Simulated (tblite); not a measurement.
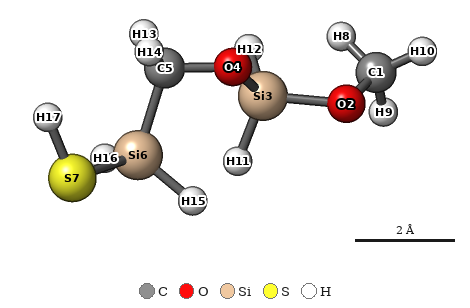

Figure 1. The input geometry (ball-and-stick view, seen at a tilt; atoms are numbered from 1 in the order of the input).

**Geometry relaxation, with input and output: C2H10O2SSi2**

C2H10O2SSi2, computed with GFN2-xTB geometry optimisation, gas phase (tblite 0.8.0).

It belongs to a series of runs on one base structure; here: C replaced by Si.

## The input
```
{"job": {"kind": "relax", "xc": "GFN2-xTB", "basis": "xTB"}, "charge": 0, "multiplicity": 1}
C      3.372500    -0.195600     0.374900
O      2.240200    -0.310400     1.177200
Si     0.880200    -0.161300     0.152400
O     -0.146600     1.004500     0.880500
C     -1.362700     1.052600     0.222000
Si    -2.127800    -0.650100     0.311200
S     -4.082200    -0.354200     1.148000
H      3.109700     0.328400    -0.561700
H      3.643600    -1.248300     0.076600
H      4.146200     0.286100     0.962900
H      0.274300    -1.490500     0.050600
H      1.316300     0.289200    -1.192600
H     -1.255200     1.406100    -0.819400
H     -1.990400     1.783800     0.792300
H     -1.403700    -1.521800     1.214100
H     -2.187300    -1.190100    -1.036700
H     -4.434200     0.983800     0.887300
```

The first line tells a small driver script what to run in tblite; the rest is the geometry in Å.

Machine: 1 CPU thread, shared host.

Launched with:
```bash
OMP_NUM_THREADS=1 python <driver script> task.json out
```

## What the program printed
```
step      E/eV     max force
  0    -660.88337    3.361
  1    -661.29733    1.433
  2    -661.43914    1.383
  3    -661.50456    0.895
  4    -661.62287    0.755
  5    -661.67138    0.882
  6    -661.80625    0.662
  7    -661.84692    0.619
  8    -661.90525    0.461
  9    -661.93825    0.491
 10    -661.97070    0.630
 11    -662.00403    0.594
 12    -662.03274    0.429
 13    -662.05938    0.392
 14    -662.09316    0.480
 15    -662.12455    0.489
 16    -662.14807    0.335
 17    -662.16414    0.255
 18    -662.17593    0.254
 19    -662.18746    0.215
 20    -662.19585    0.210
 21    -662.20055    0.172
 22    -662.20404    0.191
 23    -662.20742    0.201
 24    -662.21032    0.140
 25    -662.21263    0.131
 26    -662.21482    0.120
 27    -662.21737    0.153
 28    -662.22076    0.144
 29    -662.22403    0.149
 30    -662.22673    0.130
 31    -662.22879    0.103
 32    -662.23050    0.110
 33    -662.23194    0.089
 34    -662.23313    0.084
 35    -662.23429    0.087
 36    -662.23564    0.108
 37    -662.23708    0.124
 38    -662.23828    0.090
 39    -662.23928    0.078
 40    -662.24034    0.116
 41    -662.24170    0.135
 42    -662.24328    0.114
 43    -662.24465    0.090
 44    -662.24560    0.068
 45    -662.24625    0.058
 46    -662.24677    0.064
 47    -662.24723    0.065
 48    -662.24771    0.062
 49    -662.24837    0.064
 50    -662.24939    0.109
 51    -662.25070    0.122
 52    -662.25179    0.078
 53    -662.25239    0.049
 54    -662.25273    0.052
 55    -662.25309    0.054
 56    -662.25357    0.062
 57    -662.25406    0.054
 58    -662.25451    0.065
 59    -662.25503    0.065
 60    -662.25582    0.085
 61    -662.25692    0.111
 62    -662.25806    0.097
 63    -662.25892    0.065
 64    -662.25964    0.073
 65    -662.26055    0.089
 66    -662.26207    0.146
 67    -662.26417    0.161
 68    -662.26649    0.085
 69    -662.26778    0.107
 70    -662.26928    0.109
 71    -662.27050    0.144
 72    -662.27219    0.098
 73    -662.27373    0.068
 74    -662.27428    0.057
 75    -662.27487    0.074
 76    -662.27541    0.066
 77    -662.27580    0.049
 78    -662.27620    0.045
 79    -662.27660    0.053
 80    -662.27710    0.056
 81    -662.27745    0.038
 82    -662.27769    0.047
 83    -662.27798    0.039
 84    -662.27835    0.039
 85    -662.27865    0.033
 86    -662.27882    0.027
 87    -662.27899    0.026
 88    -662.27919    0.031
 89    -662.27940    0.029
 90    -662.27957    0.032
 91    -662.27971    0.029
 92    -662.27985    0.031
 93    -662.28004    0.030
 94    -662.28014    0.023
 95    -662.28022    0.016
 96    -662.28028    0.015
 97    -662.28034    0.023
 98    -662.28040    0.029
 99    -662.28045    0.030
100    -662.28051    0.029
101    -662.28059    0.023
102    -662.28066    0.021
103    -662.28075    0.025
104    -662.28085    0.022
105    -662.28097    0.024
106    -662.28108    0.022
107    -662.28115    0.015
108    -662.28119    0.011
109    -662.28121    0.010
110    -662.28123    0.013
111    -662.28126    0.014
112    -662.28129    0.017
113    -662.28132    0.015
114    -662.28137    0.014
115    -662.28142    0.018
116    -662.28149    0.024
117    -662.28157    0.024
118    -662.28164    0.018
119    -662.28170    0.019
120    -662.28176    0.023
121    -662.28185    0.036
122    -662.28198    0.043
123    -662.28211    0.034
124    -662.28221    0.017
125    -662.28227    0.018
126    -662.28232    0.025
127    -662.28240    0.030
128    -662.28251    0.029
129    -662.28264    0.029
130    -662.28276    0.033
131    -662.28290    0.032
132    -662.28308    0.033
133    -662.28327    0.028
134    -662.28339    0.021
135    -662.28345    0.017
136    -662.28349    0.018
137    -662.28356    0.022
138    -662.28363    0.027
139    -662.28368    0.020
140    -662.28371    0.012
141    -662.28373    0.011
142    -662.28375    0.008
```

## Trajectory as extended XYZ (Å, eV, eV/Å), 6 of the 143 frames kept, from step=0 to step=142
```
17
Properties=species:S:1:pos:R:3:forces:R:3 step=0 energy=-660.88337
C     3.3725   -0.1956    0.3749    0.2630  -1.1760  -0.5120
O     2.2402   -0.3104    1.1772   -2.3290   0.7370  -1.7640
Si    0.8802   -0.1613    0.1524    0.4420   1.2650   2.4060
O    -0.1466    1.0045    0.8805    2.4520  -1.8950  -1.3010
C    -1.3627    1.0526    0.2220   -1.0340   0.9340   0.3370
Si   -2.1278   -0.6501    0.3112   -1.1240  -0.1620   0.0800
S    -4.0822   -0.3542    1.1480   -0.5840   0.8710  -0.1450
H     3.1097    0.3284   -0.5617    1.0570  -0.0060   0.6210
H     3.6436   -1.2483    0.0766    0.2820   0.9330   0.2670
H     4.1462    0.2861    0.9629    0.1830  -0.0340  -0.2210
H     0.2743   -1.4905    0.0506    0.5120   0.1650  -0.1630
H     1.3163    0.2892   -1.1926   -0.5250  -0.0010   0.3180
H    -1.2552    1.4061   -0.8194   -0.0070   0.0340   0.3630
H    -1.9904    1.7838    0.7923    0.4150  -0.2030  -0.5140
H    -1.4037   -1.5218    1.2141   -0.5230  -0.0290   0.2530
H    -2.1873   -1.1901   -1.0367   -0.0960  -0.1550  -0.1520
H    -4.4342    0.9838    0.8873    0.6160  -1.2790   0.1280
17
Properties=species:S:1:pos:R:3:forces:R:3 step=28 energy=-662.22076
C     3.6334   -0.1535    0.4111   -0.0190   0.0360  -0.0250
O     2.3421    0.2830    0.6837   -0.0870  -0.0360  -0.0470
Si    1.0103   -0.0993   -0.1392   -0.0470  -0.0040  -0.0260
O    -0.0796    0.7297    0.7080   -0.0350  -0.0110  -0.1220
C    -1.4225    0.9386    0.3755   -0.0700  -0.0230  -0.0120
Si   -2.4573   -0.6670    0.4219    0.1160  -0.0580   0.0000
S    -4.4968   -0.2668    0.9584   -0.0860  -0.0760   0.0200
H     4.0032    0.2767   -0.5222   -0.0310   0.0290  -0.0390
H     3.6816   -1.2401    0.3222   -0.0490  -0.0390   0.0350
H     4.2750    0.1727    1.2272    0.0540  -0.0060   0.0670
H     0.7273   -1.5432   -0.1113    0.0330   0.0640  -0.0020
H     1.0672    0.3335   -1.5434    0.0050   0.0040   0.0620
H    -1.4955    1.3599   -0.6371    0.0650   0.0610   0.0860
H    -1.8050    1.6939    1.0733    0.0370  -0.0480  -0.0280
H    -1.9764   -1.5890    1.4367    0.0010  -0.0140   0.0370
H    -2.4955   -1.2680   -0.9112    0.0320   0.0020   0.0220
H    -4.5185    1.0508    0.8860    0.0780   0.1180  -0.0290
17
Properties=species:S:1:pos:R:3:forces:R:3 step=57 energy=-662.25406
C     3.5967   -0.1616    0.4157    0.0130  -0.0140   0.0150
O     2.3013    0.2882    0.6341    0.0130   0.0260  -0.0130
Si    0.9864   -0.0612   -0.2244   -0.0030  -0.0010   0.0060
O    -0.0798    0.7683    0.6426   -0.0040   0.0170   0.0120
C    -1.4488    0.9130    0.4273    0.0050  -0.0130   0.0100
Si   -2.4088   -0.7341    0.4709    0.0200  -0.0100  -0.0140
S    -4.4649   -0.1856    0.7669   -0.0380   0.0220  -0.0120
H     4.0027    0.2357   -0.5187   -0.0530  -0.0090  -0.0030
H     3.6293   -1.2527    0.3708    0.0070  -0.0080  -0.0180
H     4.2171    0.1811    1.2447    0.0040  -0.0020   0.0050
H     0.6845   -1.4961   -0.2257    0.0180  -0.0340  -0.0070
H     1.0607    0.4043   -1.6117    0.0180   0.0200  -0.0120
H    -1.6162    1.4100   -0.5387    0.0030   0.0030   0.0250
H    -1.8141    1.5919    1.2082    0.0140   0.0030  -0.0220
H    -2.0120   -1.5944    1.5766   -0.0150   0.0370   0.0300
H    -2.3375   -1.4252   -0.8123    0.0140   0.0060  -0.0070
H    -4.3037    1.1303    0.8131   -0.0160  -0.0430   0.0050
17
Properties=species:S:1:pos:R:3:forces:R:3 step=85 energy=-662.27865
C     3.5995   -0.2179    0.3612    0.0130  -0.0120  -0.0030
O     2.3217    0.2339    0.6663    0.0320   0.0080   0.0000
Si    1.0026   -0.0051   -0.2251    0.0150   0.0180   0.0080
O    -0.0590    0.7451    0.7190   -0.0010  -0.0240  -0.0050
C    -1.4218    0.9360    0.4833    0.0020  -0.0020  -0.0050
Si   -2.4078   -0.6934    0.5475    0.0160  -0.0270   0.0050
S    -4.4803   -0.2229    0.2307   -0.0120   0.0170   0.0090
H     3.9266    0.1587   -0.6108    0.0000   0.0040   0.0010
H     3.6316   -1.3099    0.3330   -0.0150  -0.0040  -0.0050
H     4.2824    0.1388    1.1329   -0.0110   0.0120   0.0030
H     0.7081   -1.4340   -0.3805   -0.0120  -0.0020  -0.0090
H     1.0987    0.6102   -1.5531   -0.0040  -0.0010   0.0120
H    -1.5639    1.4285   -0.4871    0.0050   0.0000  -0.0080
H    -1.7717    1.6352    1.2522   -0.0250   0.0010  -0.0110
H    -2.2458   -1.3388    1.8471   -0.0170   0.0110  -0.0040
H    -2.1044   -1.5776   -0.5675    0.0020   0.0090   0.0050
H    -4.5233    0.9253    0.8905    0.0110  -0.0070   0.0060
17
Properties=species:S:1:pos:R:3:forces:R:3 step=114 energy=-662.28137
C     3.6075   -0.2157    0.3641    0.0000   0.0040  -0.0040
O     2.3360    0.2525    0.6724   -0.0040  -0.0110  -0.0040
Si    1.0156    0.0099   -0.2165   -0.0020  -0.0140  -0.0020
O    -0.0669    0.7153    0.7388    0.0040   0.0040   0.0060
C    -1.4209    0.9154    0.4585    0.0040  -0.0050  -0.0010
Si   -2.4261   -0.7014    0.5490   -0.0020   0.0000  -0.0030
S    -4.4902   -0.1890    0.2349   -0.0010   0.0030   0.0060
H     3.9415    0.1684   -0.6027    0.0050   0.0110   0.0040
H     3.6219   -1.3074    0.3194   -0.0050   0.0000   0.0100
H     4.2920    0.1226    1.1424    0.0020  -0.0040  -0.0030
H     0.7381   -1.4198   -0.4042    0.0000   0.0050  -0.0050
H     1.0956    0.6540   -1.5312    0.0070   0.0060   0.0000
H    -1.5287    1.3735   -0.5329   -0.0110   0.0040   0.0080
H    -1.7883    1.6440    1.1914    0.0070  -0.0020  -0.0120
H    -2.2856   -1.3334    1.8571    0.0030   0.0090  -0.0050
H    -2.1336   -1.5982   -0.5584   -0.0040  -0.0030   0.0060
H    -4.5148    0.9213    0.9575   -0.0020  -0.0060  -0.0020
17
Properties=species:S:1:pos:R:3:forces:R:3 step=142 energy=-662.28375
C     3.6126   -0.2255    0.3984   -0.0030  -0.0010  -0.0020
O     2.3160    0.1717    0.7002    0.0010   0.0040  -0.0020
Si    1.0366    0.0241   -0.2663   -0.0010  -0.0070   0.0030
O    -0.0720    0.6793    0.6951   -0.0060   0.0010   0.0040
C    -1.4211    0.8929    0.3993   -0.0030   0.0010   0.0000
Si   -2.4523   -0.7000    0.5834    0.0060   0.0020   0.0040
S    -4.5168   -0.1753    0.2900   -0.0020  -0.0060   0.0000
H     3.9558    0.2318   -0.5327    0.0050  -0.0040   0.0040
H     3.6710   -1.3113    0.2893   -0.0040  -0.0010  -0.0030
H     4.2639    0.0892    1.2144   -0.0040  -0.0040   0.0000
H     0.7417   -1.3790   -0.5836    0.0020   0.0060   0.0020
H     1.1903    0.7705   -1.5188    0.0000   0.0070  -0.0030
H    -1.5227    1.2992   -0.6147    0.0020   0.0000   0.0060
H    -1.7747    1.6670    1.0912    0.0010  -0.0010  -0.0070
H    -2.2977   -1.2701    1.9176    0.0070   0.0040  -0.0010
H    -2.1988   -1.6544   -0.4842    0.0020  -0.0040  -0.0020
H    -4.5389    0.9017    1.0610   -0.0010   0.0020  -0.0020
```

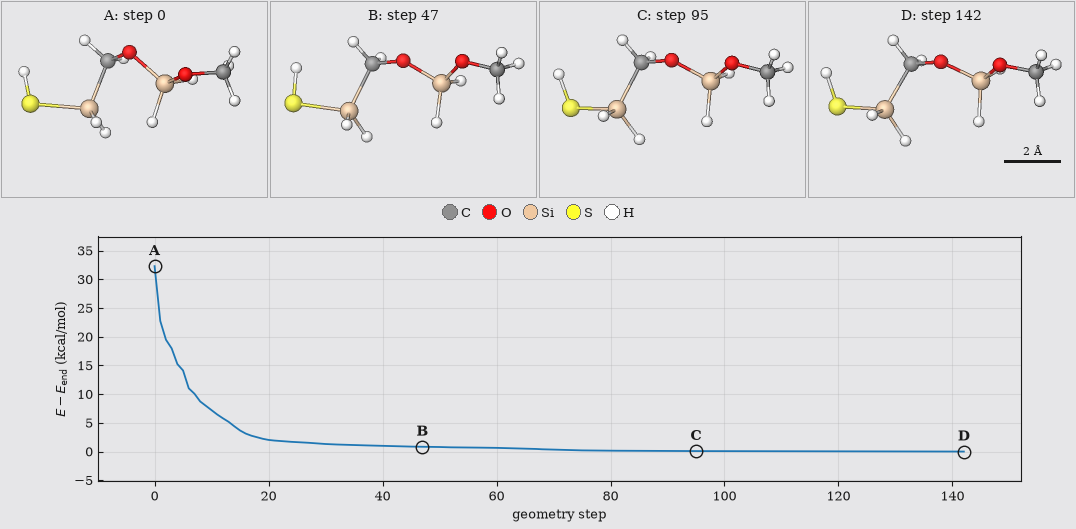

Figure 2. Frames of the relaxation (ball-and-stick view, seen at a tilt) above the curves, on which the letters mark them (steps are counted from 0).

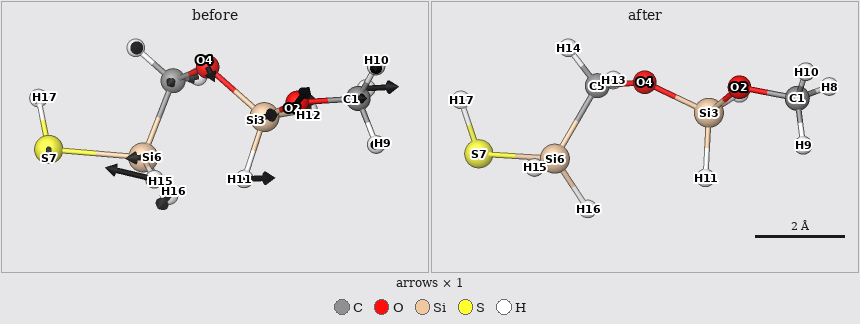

Figure 3. Before (left) and after (right) the relaxation, at one scale (ball-and-stick view, seen at a tilt). The black arrows give the displacements, at true length. After 142 geometry steps the energy has fallen by 32.3 kcal/mol. The largest force component goes from 2.5 to 0.007 eV/Å. H15 moves most after the best rigid fit: 1.16 Å. Largest moves by element: H 1.16 Å, S 0.98 Å, O 0.68 Å, Si 0.48 Å, C 0.25 Å. Distances before and after: Si3–O4 1.716 → 1.607 Å, O2–Si3 1.709 → 1.610 Å, S7–H17 1.408 → 1.325 Å, C5–Si6 1.869 → 1.906 Å. Among the angles that change: C1–O2–Si3 107.1° → 125.8°, Si3–O4–C5 110.3° → 127.0°, S7–Si6–H16 112.1° → 103.1°. (Atoms are counted from 1 in the order of the input.)

## Summary

- outcome: converged
- total energy: −662.2838 eV
- wall time: 2 s
- peak memory: 0.18 GiB

Hardware used: one thread of Arm Neoverse N1. The machine was shared with other jobs.
